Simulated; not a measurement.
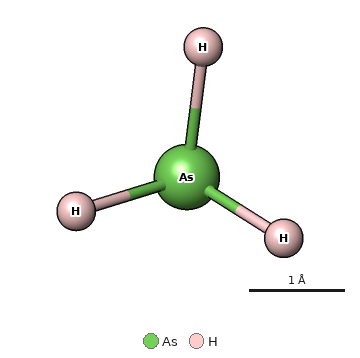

Figure 1. The structure as given in the input (ball-and-stick view, seen at a tilt).

## Frequency calculation, with input and output: AsH3

The run: frequency calculation of AsH3, SMILES [AsH3]. Method and program: MP2/6-31G*, RHF.

The geometry was optimised with MP2/6-31G*.

Input
```yaml
crystal:
  periodic: [false, false, false]
  atoms:
    - symbol: As
      position_ang: [-0.212960, 0.481204, -0.341455]
    - symbol: H
      position_ang: [0.350771, 0.637568, 1.063985]
    - symbol: H
      position_ang: [-1.076316, -0.706895, 0.059218]
    - symbol: H
      position_ang: [0.938506, -0.411978, -0.781748]
basis:
  gaussian:
    orbitals: "6-31G*"
correlation:
  method: mp2
phonons:
  temperatures: {t_min: 298.15, t_max: 298.15, t_step: 1}
```

Command:
```bash
dft run molecule.yaml --threads 1 --pin off --max-ram 3480MiB --events-out events.jsonl --progress --plain --runs-dir runs
```

What the program printed
```
Functional definition: HF
  name "HF"
  exchange = exact_x
  correlation = 0
these checks for a lower state are left out or cut short: cluster_reference
454 factors; integrals over basis functions are off by at most 5.4e-4 eV
mean field evaluation 1: about -60834.1890 eV, gradient 8.2e0 eV
mean field evaluation 2: about -60834.1997 eV, gradient 8.3e0 eV
mean field evaluation 4: about -60834.5871 eV, gradient 6.1e-1 eV
mean field evaluation 8: about -60834.5887 eV, gradient 7.7e-4 eV
mean field -60834.58870102 eV, -2235.6298995973 hartree, gradient 3.8e-6 eV, S^2 0.000000; 0 other end points of the search recorded, 0 dependent functions left out
9 core orbitals not correlated: weight in the atoms' cores, before any rotation towards them, 1.000 or more for the frozen orbitals, at most 0.000 for the correlated occupied ones
reference -60834.58870102 eV, -2235.6298995973 hartree; 9, 9 occupied and 23, 23 virtual orbitals, 454 factors
second order -7.17182609 eV of doubles, -0.00000000 eV of singles
the calculation of the forces begins
these checks for a lower state are left out or cut short: starts, cluster_reference, orbital_swaps, neighbouring_geometries, increment
454 factors; integrals over basis functions are off by at most 5.3e-4 eV
mean field evaluation 16: about -60834.5894 eV, gradient 2.8e-5 eV
mean field -60834.58942951 eV, -2235.6299263688 hartree, gradient 1.2e-6 eV, S^2 0.000000; 0 other end points of the search recorded, 0 dependent functions left out
[... from here on the field's lines of each further geometry are left out, up to the last ...]
9 core orbitals not correlated: weight in the atoms' cores, before any rotation towards them, 1.000 or more for the frozen orbitals, at most 0.000 for the correlated occupied ones
reference -60834.58847231 eV, -2235.6298911922 hartree; 9, 9 occupied and 23, 23 virtual orbitals, 454 factors
second order -7.17204477 eV of doubles, -0.00000000 eV of singles
the calculation of the forces begins
these checks for a lower state are left out or cut short: starts, cluster_reference, orbital_swaps, neighbouring_geometries, increment
454 factors; integrals over basis functions are off by at most 5.4e-4 eV
mean field -60834.58890810 eV, -2235.6299072073 hartree, gradient 2.3e-6 eV, S^2 0.000000; 0 other end points of the search recorded, 0 dependent functions left out
9 core orbitals not correlated: weight in the atoms' cores, before any rotation towards them, 1.000 or more for the frozen orbitals, at most 0.000 for the correlated occupied ones
reference -60834.58890810 eV, -2235.6299072073 hartree; 9, 9 occupied and 23, 23 virtual orbitals, 454 factors
second order -7.17160950 eV of doubles, -0.00000000 eV of singles
the calculation of the forces begins
mean field evaluation 128: about -60834.5736 eV, gradient 2.3e-1 eV
Total energy: -60841.76052711 eV, -2235.8934593447 hartree
Atom 0 at    -0.212960     0.481204    -0.341455 Å, force     0.000233    -0.000528     0.000372 eV/Å
Atom 1 at     0.350771     0.637568     1.063985 Å, force    -0.000143    -0.000012    -0.000347 eV/Å
Atom 2 at    -1.076316    -0.706895     0.059218 Å, force     0.000189     0.000304    -0.000110 eV/Å
Atom 3 at     0.938506    -0.411978    -0.781748 Å, force    -0.000279     0.000236     0.000085 eV/Å
Dipole moment:     0.051540    -0.116466     0.082639 e Å
Vibrations: 968.56 1061.74 1061.74 2261.33 2284.34 2284.35 cm⁻¹, zero-point energy 0.615089 eV
Checks for a lower state left out: cluster_reference
```

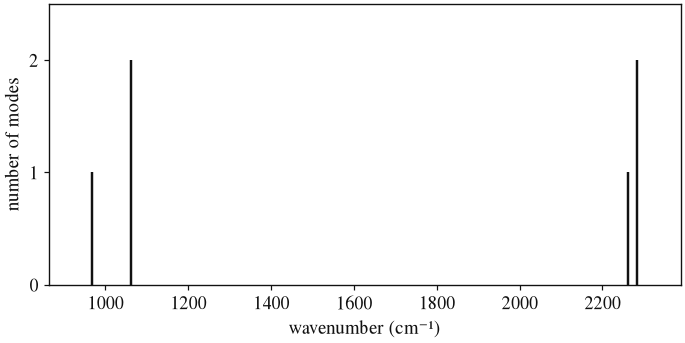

Figure 2. Harmonic vibrational wavenumbers from the force constants; neighbouring modes closer than 6 cm⁻¹ are counted in one stick. 6 modes from 969 to 2284 cm⁻¹, none imaginary.

Key numbers

| quantity | value |
| --- | --- |
| outcome | converged |
| total energy | −2235.893459 hartree |
| SCF energy | −2235.629900 hartree |
| MP2 energy | −2235.893459 hartree |
| correlation energy | −0.263560 hartree |
| basis functions | 41 |
| largest force | 0.001 eV/Å |
| SCF solution under orbital rotations | stable |
| zero-point energy | 0.022604 hartree |
| wavenumbers, lowest and highest | 969 and 2284 cm⁻¹ |
| hardware | 1 thread of Arm Neoverse N1, 24 GiB of memory available, shared host |
| wall time | 15 s |
| peak memory | 0.09 GiB |
